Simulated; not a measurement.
# One crystal, many levels of theory: AlGaAs2 (zincblende [001] superlattice)

Aim: the gap of AlGaAs2 (zincblende [001] superlattice) at several levels of theory on one structure, with the time that each takes.

Main program and level: unnamed code; density functionals, hybrids and G0W0, plane waves, PAW.

## 1. The starting structure

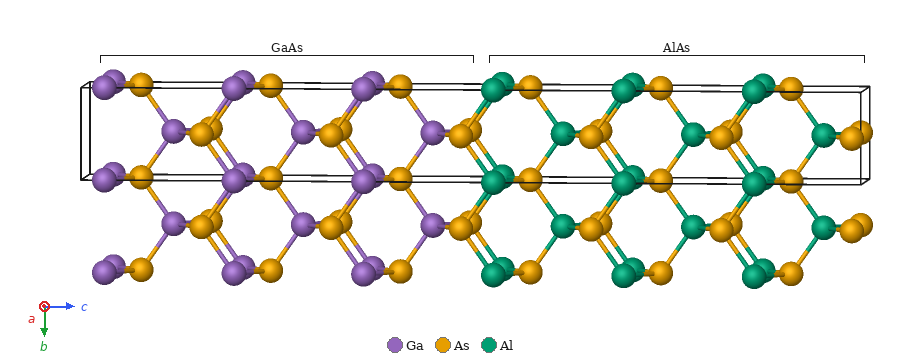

The starting structure, seen from the side, with the c axis across the page (gallium purple, arsenic orange, aluminium teal). 1×2×1 cells are drawn. Some periodic images of atoms are drawn too.

The cell holds 24 atoms: 6 Ga, 12 As and 6 Al. Cell: a = 4.012 Å, b = 4.012 Å, c = 33.928 Å, α = 90.0°, β = 90.0°, γ = 90.0°. It derives from GaAs. Regions: GaAs, 12 atoms (6 Ga and 6 As); AlAs, 12 atoms (6 Al and 6 As). The structure's axis is c.

The structure was relaxed with PBEsol. The runs that relaxed it are not among those shown. The default PAW set here is soft_2. Its files were made with PBE.

## 2. PBEsol on the 6×6×2 mesh

Levels along a band path and on the mesh show where this functional puts the band edges.

This step: DFT, PBEsol, plane waves, PAW.

File input.yaml:

```yaml
crystal:
  lattice:
    - [4.0116188033, 0.0, 0.0]
    - [0.0, 4.011633676, 0.0]
    - [0.0, 0.0, 33.9277027483]
  atoms:
    - { symbol: Ga, position: [0.0, 0.0, 0.0211749876] }
    - { symbol: As, position: [0.5, 0.0, 0.0627182764] }
    - { symbol: Ga, position: [0.5, 0.5, 0.1042460559] }
    - { symbol: As, position: [0.0, 0.5, 0.1457872286] }
    - { symbol: Ga, position: [0.0, 0.0, 0.187333534] }
    - { symbol: As, position: [0.5, 0.0, 0.2288788013] }
    - { symbol: Ga, position: [0.5, 0.5, 0.270423839] }
    - { symbol: As, position: [0.0, 0.5, 0.3119703057] }
    - { symbol: Ga, position: [0.0, 0.0, 0.3535113197] }
    - { symbol: As, position: [0.5, 0.0, 0.3950395134] }
    - { symbol: Ga, position: [0.5, 0.5, 0.4365828825] }
    - { symbol: As, position: [0.0, 0.5, 0.4782742975] }
    - { symbol: Al, position: [0.0, 0.0, 0.5199271283] }
    - { symbol: As, position: [0.5, 0.0, 0.5617091326] }
    - { symbol: Al, position: [0.5, 0.5, 0.603501562] }
    - { symbol: As, position: [0.0, 0.5, 0.6452984153] }
    - { symbol: Al, position: [0.0, 0.0, 0.6870879323] }
    - { symbol: As, position: [0.5, 0.0, 0.7288794014] }
    - { symbol: Al, position: [0.5, 0.5, 0.7706706768] }
    - { symbol: As, position: [0.0, 0.5, 0.8124604153] }
    - { symbol: Al, position: [0.0, 0.0, 0.8542570572] }
    - { symbol: As, position: [0.5, 0.0, 0.8960495688] }
    - { symbol: Al, position: [0.5, 0.5, 0.9378311232] }
    - { symbol: As, position: [0.0, 0.5, 0.9794839008] }
kpoints:
  mp_grid: { grid: [6, 6, 2] }
  band_path:
    path:
      - [[0.0, 0.0, 0.0], [0.5, 0.0, 0.0], [0.5, 0.5, 0.0], [0.0, 0.5, 0.0], [0.0, 0.0, 0.0], [0.0, 0.0, 0.5], [0.5, 0.0, 0.5], [0.5, 0.5, 0.5], [0.0, 0.5, 0.5], [0.0, 0.0, 0.5]]
      - [[0.5, 0.0, 0.0], [0.5, 0.0, 0.5]]
      - [[0.0, 0.5, 0.0], [0.0, 0.5, 0.5]]
      - [[0.5, 0.5, 0.0], [0.5, 0.5, 0.5]]
    npoints: 10
hamiltonian:
  xc: pbesol
scf:
  occupations: { method: fermi_dirac, width: 0.02 }
  n_extra_bands: 12
output:
  eigenvalues: true
  forces: true
  stress: true
  write_density: true
  write_potential: true
  elf: true
  volumetric_format: npy
```

The run is started by

```sh
dft run input.yaml --threads 3 --pin off --max-ram 92160MiB --backend cuda --events-out ev --progress --plain --runs-dir out --devices 1 --max-vram 13GiB  # rebuilt from the run's record
```

Numbers of over 12 decimals in the logs are rounded to 6 here.

Output:

```text
Warning: the atoms were moved onto the symmetric positions of the space group found under crystal.symmetry.tolerance 1.0e-5 (fractional; no operation is sought that the atoms, as they stand in a round, miss by more than twice it, and no atom is moved by as much as it), and the run uses the moved positions. Before a round's move an operation carried an atom to 2.51e-5 Å from where it should land, the largest such dist [...]
scf.n_extra_bands = 12 over 138 filled bands (N_el = 276.0): the run solves 150 bands
GPUs: using 1 of 1 available (devices: 1).
Engine: dft, x86_64-unknown-linux-gnu
Pseudopotentials: kind: paw
Pseudopotential: Ga, paw, valence charge 13, recommended cutoff 420 eV (normal), Ga.paw
Pseudopotential: As, paw, valence charge 15, recommended cutoff 420 eV (normal), As.paw
Pseudopotential: Al, paw, valence charge 3, recommended cutoff 420 eV (normal), Al.paw
Functional definition: PBEsol
  exchange = pbesol_x
  correlation = pbesol_c
device memory: the entry about to start is reckoned to put 8.4 GiB on a device that reports 40.5 GiB free (of which the cap on the GPU budget leaves the run 13.0 GiB)
GPU FFT provider: cuFFT
GPU libraries: cuBLAS 13.8.2, cuFFT 12.4.0, cuSOLVER 12.3.4
Crystal: 24 atoms, lattice volume = 546.003 Å³
Basis set: ecut = 420 eV, 10617 PW (Γ), exchange–correlation on 54×54×480 points (8 copies of the dense FFT grid, shifted against one another)
Bands: 150, of which v1, the nominal top of the filled ones, is band 138 counted from 1 (137 counted from 0)
Symmetry: 8 space group operations
Space group: P-4m2 (ITA 115), of the structure as read, at distance tolerance 8.2e-5 Å
k-points: 20 of 72
Non-local potential: Ga, projectors of the file, l = 0: 2, l = 1: 2, l = 2: 3, l = 3: 1
Non-local potential: As, projectors of the file, l = 0: 2, l = 1: 2, l = 2: 3, l = 3: 1
Non-local potential: Al, projectors of the file, l = 0: 2, l = 1: 2, l = 2: 1
PAW form: soft (Blöchl's): semilocal exchange-correlation on the pseudo side does not see the compensation charge
PAW frozen core: Ga, regenerated for the run's functional, and the local potential with it (the file was generated under x = pbe(κ = 0.804, μ = 0.219515), c = pbe(β = 0.066725))
PAW frozen core: As, regenerated for the run's functional, and the local potential with it (the file was generated under x = pbe(κ = 0.804, μ = 0.219515), c = pbe(β = 0.066725))
PAW frozen core: Al, regenerated for the run's functional, and the local potential with it (the file was generated under x = pbe(κ = 0.804, μ = 0.219515), c = pbe(β = 0.066725))
PAW one-centre angular grid: Ga, 590 points (default); XC on 64 Gauss nodes
PAW one-centre angular grid: As, 590 points (default); XC on 64 Gauss nodes
PAW one-centre angular grid: Al, 110 points (default); XC on 64 Gauss nodes
Initial density: superposition of atomic densities (neutral atoms: chi_scale 0, normalization atom), corrected by the library's trained network
Initial wavefunctions: pseudopotential atomic-orbital guess
GPU buffer pool allocated for 174960 grid points (all kernels)
GPU transforms: local potential and band sums: pruned to the plane-wave sphere, on 27×27×240
Functional: x = pbesol(κ = 0.804, μ = 0.123457), c = pbesol(β = 0.046)
SCF iter   1: F=—  HF=-83371.760638 eV  |F-HF|=—  |Δ(HF+E_count)|=         —  Δρ=2.96e-3  dr2=8.91e-2  ethr=1.77e-3  ⟨swp⟩=6.2  Hψ=11488  notcnv=0
preconditioner: auto → Resta (q_TF=auto, 2.435 Å⁻¹)  ε∞=4.1  [insulator: Δε(μ)=0.902 eV  Ē_g=11.244 eV  σ=0.020 eV  W_gap=1.00  n_scr=154 (ndim 8)  ℏωp=19.8 eV  f_vac=0.039  D(μ)=0.00/eV (n_scr^D=0)  ε∞_Penn≈4.1]
SCF iter   2: F=—  HF=-83371.730880 eV  |F-HF|=—  |Δ(HF+E_count)|=   2.98e-2  Δρ=1.64e-3  dr2=2.47e-2  ethr=3.23e-5  ⟨swp⟩=2.9  Hψ=6116  notcnv=0  defer=119
SCF iter   3: F=—  HF=-83371.728686 eV  |F-HF|=—  |Δ(HF+E_count)|=   2.19e-3  Δρ=6.14e-4  dr2=9.80e-3  ethr=8.96e-6  ⟨swp⟩=2.1  Hψ=3578  notcnv=0  defer=119
SCF iter   4: F=—  HF=-83371.728102 eV  |F-HF|=—  |Δ(HF+E_count)|=   5.85e-4  Δρ=2.40e-4  dr2=1.38e-3  ethr=3.55e-6  ⟨swp⟩=2.0  Hψ=3486  notcnv=0  defer=119
SCF iter   5: F=—  HF=-83371.727906 eV  |F-HF|=—  |Δ(HF+E_count)|=   1.96e-4  Δρ=1.13e-4  dr2=9.18e-5  ethr=5.01e-7  ⟨swp⟩=2.1  Hψ=3637  notcnv=0  defer=119
SCF iter   6: F=—  HF=-83371.729046 eV  |F-HF|=—  |Δ(HF+E_count)|=   1.14e-3  Δρ=4.01e-5  dr2=1.39e-5  ethr=3.33e-8  ⟨swp⟩=2.0  Hψ=5659  notcnv=0  defer=119
SCF iter   7: F=—  HF=-83371.729049 eV  |F-HF|=—  |Δ(HF+E_count)|=   2.73e-6  Δρ=1.60e-5  dr2=9.66e-7  ethr=5.02e-9  ⟨swp⟩=2.0  Hψ=5312  notcnv=0  defer=119
SCF iter   8: F=—  HF=-83371.729050 eV  |F-HF|=—  |Δ(HF+E_count)|=   7.91e-7  Δρ=4.14e-6  dr2=1.00e-7  ethr=3.50e-10  ⟨swp⟩=2.0  Hψ=5416  notcnv=0  defer=119
SCF iter   9: F=-83371.729050 eV  HF=-83371.729050 eV  |F-HF|=3.04e-9  |Δ(HF+E_count)|=   9.61e-8  Δρ=1.33e-6  dr2=2.10e-8  ethr=3.62e-11  ⟨swp⟩=14.0  Hψ=26776  notcnv=0
SCF 1 converged in 9 iterations: F = -83371.729050 eV  dr2 = 2.10e-8
[...]
device memory: the entry about to start is reckoned to put 9.0 GiB on a device that reports 40.5 GiB free (of which the cap on the GPU budget leaves the run 13.0 GiB)
NSCF: frozen V_eff on 124 k-points
SCF converged after 9 iterations
Free energy (F): -83371.729050 eV
Harris-Foulkes:  -83371.729050 eV  (|F-HF|=3.04e-9)
Internal energy: -83371.729050 eV  (E = F + TS)
E sigma→0 (E₀):  -83371.729050 eV
Fermi energy:    7.674631 eV
--- Per-component energies (eV) ---
  E_band       = -3562.861796
  E_kinetic    = 2075.390583
  E_local      = -66439.212339  (includes V_loc(G=0)·N_el)
  E_nonlocal   = -5399.313225
  E_hartree    = 33699.335897
  E_xc         = -1590.764655
  E_vxc        = -1473.862945  (∫ρ·V_xc dr)
  E_paw        = -35946.412806  (= ΣΔE_a)
  E_vpaw       = 275.455123  (= ΣTr[D̂ρ^β])
  E_aug_tail   = -0.000750  (compensation charges beyond the density's cutoff)
  E_ewald      = -9787.641601
  E_core_change = 16.889845  (= ΣΔE_core)
  E_smearing   = -0.000000  (= −TS)
  E_closure    = 0.000000  (closes the sum)
  Σ components = -83371.729050   (vs F -83371.729050, Δ=0.00e0)
--- Forces (eV/Å), atoms counted from 1 ---
  atom   1  Ga    -0.00000000     0.00000000    -0.00027738
  atom   2  As     0.00000000     0.00000000    -0.00047305
  atom   3  Ga     0.00000000     0.00000000     0.00018523
  atom   4  As     0.00000000     0.00000000    -0.00008888
  atom   5  Ga    -0.00000000     0.00000000     0.00004660
  atom   6  As    -0.00000000     0.00000000     0.00000000
  atom   7  Ga    -0.00000000     0.00000000    -0.00004660
  atom   8  As     0.00000000     0.00000000     0.00008888
  atom   9  Ga    -0.00000000     0.00000000    -0.00018523
  atom  10  As     0.00000000     0.00000000     0.00047305
  atom  11  Ga     0.00000000     0.00000000     0.00027738
  atom  12  As     0.00000000     0.00000000     0.00014630
  atom  13  Al    -0.00000000     0.00000000    -0.00024120
  atom  14  As     0.00000000     0.00000000     0.00075187
[...]
atom  20  As     0.00000000     0.00000000    -0.00008964
  atom  21  Al     0.00000000     0.00000000     0.00023661
  atom  22  As     0.00000000     0.00000000    -0.00075187
  atom  23  Al     0.00000000     0.00000000     0.00024120
  atom  24  As     0.00000000     0.00000000    -0.00014630
  max |Σ_I F_I| component: 2.17e-18 eV/Å
--- Stress (GPa, compression-positive) ---
        0.008664       0.000000      -0.000000
        0.000000       0.008664       0.000000
        0.000000       0.000000       0.004780
  P = ⅓ Tr σ = 0.0074 GPa (0.074 kbar)
--- Band table (eV; the first three rows and the last of 20) ---
  k-point 0: bands = [... 134 lower, 6.8337, 7.1334, 7.1930, 7.1930, 8.1330, 8.2842, 8.4708, 8.6684, ... 8 higher]
  k-point 1: bands = [... 134 lower, 6.9122, 6.9265, 7.1808, 7.1808, 8.2709, 8.2973, 8.5047, 8.6780, ... 8 higher]
  k-point 2: bands = [... 134 lower, 6.8009, 6.8132, 6.8557, 7.0982, 8.7619, 8.9347, 9.0142, 9.0267, ... 8 higher]
  k-point 19: bands = [... 134 lower, 4.6189, 4.6229, 4.6302, 4.6354, 8.3901, 8.4184, 8.7132, 8.7153, ... 8 higher]
```

Wall time 21 s (1 × NVIDIA H100 80GB HBM3 (shared by 6 runs) with 3 threads of AMD EPYC 7R13 (Zen 3), shared host); peak memory 1.7 GiB.

In the SCF lines HF is the Harris–Foulkes energy and dr2 the Hartree energy of the density residual, in eV; the loop may stop once dr2 is under the threshold and the program's other checks hold. Hψ counts applications of the Hamiltonian.

Numbers from this step:

```
pressure             : 0.007369 GPa
filled bands         : 138
gap                  : 0.9400 eV
valence top at       : Γ
conduction bottom at : Γ
least direct gap     : 0.9400 eV
```

Over mesh and path the gap is 0.940 eV, direct, at k = Γ. The program's warnings for this run: structure snapped to symmetry.

## 3. PBEsol+SOC on the 6×6×2 mesh

This run has two-component orbitals with spin-orbit coupling.

This step: DFT, PBEsol with spin-orbit coupling, plane waves, PAW.

input.yaml, as its differences from that of step 2:

```diff
@@ -34,7 +34,11 @@
     path:
-      - [[0.0, 0.0, 0.0], [0.5, 0.0, 0.0], [0.5, 0.5, 0.0], [0.0, 0.5, 0.0], [0.0, 0.0, 0.0], [0.0, 0.0, 0.5], [0.5, 0.0, 0.5], [0.5, 0.5, 0.5], [0.0, 0.5, 0.5], [0.0, 0.0, 0.5]]
-      - [[0.5, 0.0, 0.0], [0.5, 0.0, 0.5]]
-      - [[0.0, 0.5, 0.0], [0.0, 0.5, 0.5]]
-      - [[0.5, 0.5, 0.0], [0.5, 0.5, 0.5]]
-    npoints: 10
+      - [0.0, 0.0, 0.0]
+      - [0.5, 0.0, 0.0]
+      - [0.5, 0.5, 0.0]
+      - [0.0, 0.5, 0.0]
+      - [0.0, 0.0, 0.5]
+      - [0.5, 0.0, 0.5]
+      - [0.5, 0.5, 0.5]
+      - [0.0, 0.5, 0.5]
+    npoints: 1
 hamiltonian:
@@ -43,3 +47,6 @@
   occupations: { method: fermi_dirac, width: 0.02 }
-  n_extra_bands: 12
+  n_extra_bands: 24
+magnetization:
+  noncollinear: true
+  spin_orbit: true
 output:
```

Output:

```text
[...]
GPUs: using 1 of 1 available (devices: 1).
[...]
non-collinear run that drives no moment, with spin-orbit: no starting moment large enough to seed its density (crystal.atoms[].spin), no starting occupations that ask for one, no magnetisation constraint and no magnetic field, so the semilocal B_xc is pinned to zero
[...]
GPU FFT provider: cuFFT
GPU libraries: cuBLAS 13.8.2, cuFFT 12.4.0, cuSOLVER 12.3.4
Crystal: 24 atoms, lattice volume = 546.003 Å³
Basis set: ecut = 420 eV, 10617 PW (Γ), exchange–correlation on 54×54×480 points (8 copies of the dense FFT grid, shifted against one another)
Bands: 300, of which v1, the nominal top of the filled ones, is band 276 counted from 1 (275 counted from 0)
Symmetry: 8 space group operations + 8 with time reversal
[...]
k-points: 20 of 72
[...]
atom   8  As    -0.00000000     0.00000000     0.00011279
[...]
atom  21  Al    -0.00000000     0.00000000     0.00023138
  atom  22  As    -0.00000000     0.00000000    -0.00075804
  atom  23  Al     0.00000000     0.00000000     0.00024931
  atom  24  As    -0.00000000     0.00000000     0.00030649
  max |Σ_I F_I| component: 3.89e-27 eV/Å
--- Stress (GPa, compression-positive) ---
        0.003515       0.000000      -0.000000
        0.000000       0.003515       0.000000
       -0.000000       0.000000       0.000539
  P = ⅓ Tr σ = 0.0025 GPa (0.025 kbar)
--- Band table (eV; the first three rows and the last of 20) ---
  k-point 0: bands = [... 272 lower, 7.2534, 7.2534, 7.2983, 7.2983, 8.1356, 8.1356, 8.2838, 8.2838, ... 20 higher]
  k-point 1: bands = [... 272 lower, 7.1505, 7.1505, 7.2851, 7.2851, 8.2703, 8.2703, 8.3016, 8.3016, ... 20 higher]
  k-point 2: bands = [... 272 lower, 6.9086, 6.9207, 7.1225, 7.1267, 8.7567, 8.7659, 8.9305, 8.9380, ... 20 higher]
  k-point 19: bands = [... 272 lower, 4.6824, 4.6824, 4.6845, 4.6845, 8.3893, 8.3893, 8.4177, 8.4177, ... 20 higher]
[key lines of the parts left out:]
SCF converged after 11 iterations
Magnetization: |M| = 0.0000 μB,  M = (+0.0000, +0.0000, +0.0000) μB
Free energy (F): -83373.646862 eV
Fermi energy:    7.721768 eV
```

The job ended after 27 s (1 × NVIDIA H100 80GB HBM3 (shared by 6 runs) with 3 threads; peak memory 4 GiB).

Numbers from this step:

```
pressure             : 0.002523 GPa
gap                  : 0.8373 eV
valence top at       : Γ
conduction bottom at : Γ
least direct gap     : 0.8373 eV
```

Over mesh and listed points the gap is 0.837 eV, direct, at k = Γ. PBEsol+SOC against PBEsol: 0.837 − 0.940 = −0.103 eV, with the same mesh, set of files (read in its fully relativistic form for the spin-orbit run) and cutoff, and both edges at the same k points. The spin-orbit run sees mesh and listed points alone, so its gap is an upper bound: the coupling can move an edge off these points, the more so as this crystal has no centre of inversion, and the change over the zone, its sign included where it is small, is not known. The program's warnings for this run: structure snapped to symmetry.

## 4. HSE06 on the 4×4×1 mesh

HSE06 mixes in a quarter of exact exchange at short range.

This step: DFT, HSE06, plane waves, PAW.

input.yaml, as its differences from that of step 3:

```diff
@@ -31,3 +31,3 @@
 kpoints:
-  mp_grid: { grid: [6, 6, 2] }
+  mp_grid: { grid: [4, 4, 1] }
   band_path:
@@ -44,16 +44,7 @@
 hamiltonian:
-  xc: pbesol
+  xc: hse06
 scf:
-  occupations: { method: fermi_dirac, width: 0.02 }
-  n_extra_bands: 24
-magnetization:
-  noncollinear: true
-  spin_orbit: true
+  occupations: { method: fixed }
+  n_extra_bands: 12
 output:
   eigenvalues: true
-  forces: true
-  stress: true
-  write_density: true
-  write_potential: true
-  elf: true
-  volumetric_format: npy
```

Output:

```text
[...]
GPUs: using 1 of 1 available (devices: 1).
[...]
davidson cushion auto → on  (no smearing: the cushion is to keep the highest requested band from converging to the state above it; pin scf.eigensolver.cushion to override)
[...]
GPU FFT provider: cuFFT
GPU libraries: cuBLAS 13.8.2, cuFFT 12.4.0, cuSOLVER 12.3.4
Crystal: 24 atoms, lattice volume = 546.003 Å³
Basis set: ecut = 420 eV, 10617 PW (Γ)
[...]
E sigma→0 (E₀):  -84227.112690 eV
Fermi energy:    6.891451 eV
[...]
--- Band table (eV; the first three rows and the last of 6) ---
  k-point 0: bands = [... 134 lower, 6.5103, 6.8613, 6.8915, 6.8915, 8.6863, 8.8045, 8.9036, 9.1004, ... 8 higher]
  k-point 1: bands = [... 134 lower, 6.1817, 6.2635, 6.3913, 6.6366, 9.4360, 9.5172, 9.5523, 9.7030, ... 8 higher]
  k-point 2: bands = [... 134 lower, 5.7668, 5.7723, 5.7763, 5.7774, 8.9897, 9.0115, 9.6111, 9.6278, ... 8 higher]
  k-point 5: bands = [... 134 lower, 4.1732, 4.1758, 4.1801, 4.1801, 8.7705, 8.7935, 9.3491, 9.3868, ... 8 higher]
[key lines of the parts left out:]
Free energy (F): -84227.112690 eV
```

It took 2.6 min on 1 × NVIDIA H100 80GB HBM3 (shared by 6 runs) with 3 threads; peak memory 2.6 GiB; 6.3 min of CPU time.

This step gave:

| Item | Value |
| --- | --- |
| gap | 1.795 eV |
| valence top at | Γ |
| conduction bottom at | Γ |
| least direct gap | 1.795 eV |
| exact-exchange fraction | 0.25 |

Over mesh and listed points the gap is 1.795 eV, direct, at k = Γ. HSE06 against PBEsol: 1.795 − 0.940 = +0.855 eV. The runs also differ in mesh (6×6×2 and 4×4×1), so how much of this comes from the functional alone is not known. The program's warnings for this run: structure snapped to symmetry.

(Part 1 of 2 ends here.)

[Paths, hosts, dates, memory and timing lines, banners, echoed tables and standing remarks are left out of the program output.]

[Logs are printed without paths, hosts, clocks, repeated set-up lines and the standing remarks that a program may print on its own settings, such as how far it seeks lower states.]

[Runs of the session that timed out or met a known fault of the program may be left out.]

[Cells called generated may have been cut or substituted from an entry of the Crystallography Open Database or the Materials Project.]

[Hosts, paths, dates, database ids (printed as entryN), source tags and the programs' standing remarks are cut or masked in the printed files.]

[Where an RPA ε∞ is given, it is that of the G0W0 mesh and is not shown converged in it. Names of k-points follow the symmetry that the program found, which can be lower than the space group named. Band edges on a path are those of the sampled points; other points can move an edge, and change direct to indirect where valleys lie close.]

[Hybrid gaps are those of their k-mesh and are not shown converged in it.]
